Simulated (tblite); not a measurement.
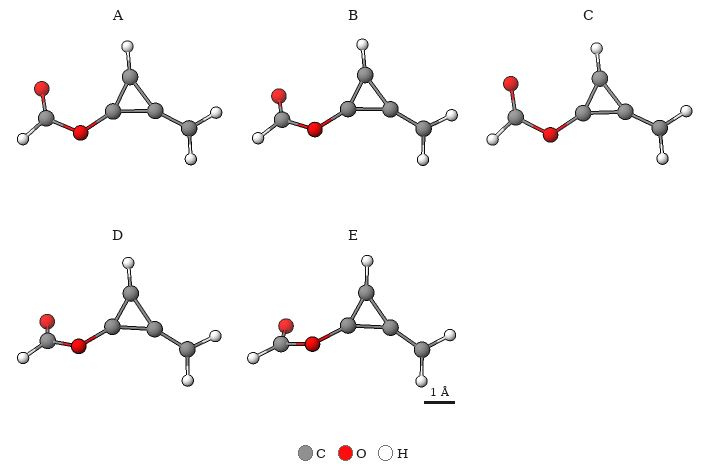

5 geometries from one relaxation of C₅H₄O₂, in shuffled order. A ball-and-stick model, seen face on.

Theory: GFN2-xTB geometry optimisation, gas phase in tblite. 

**Put them in the order of the run, from the start to the converged end.**

E, D, B, A, C. They are steps 0, 19, 27, 33, 60, at +17.1 kcal/mol, +2.34 kcal/mol, +1.56 kcal/mol, +0.53 kcal/mol relative to the last. The atom that moves furthest after the best rigid fit is an O atom (1.21 Å). By element the largest moves are O 1.21 Å, C 0.46 Å, H 0.46 Å. Near-neighbour distances that change, for instance: C–O 1.274 → 1.190 Å, C–O 1.401 → 1.340 Å, C–H 1.102 → 1.063 Å, C–O 1.373 → 1.346 Å. Bond angles that change, for instance: O–C–H 123.6° → 107.9°, O–C–O 116.1° → 126.3°, C–C–H 143.3° → 149.2°. Groups turn about C–O by about 60°. Over 60 geometry steps the energy falls by 17.1 kcal/mol.
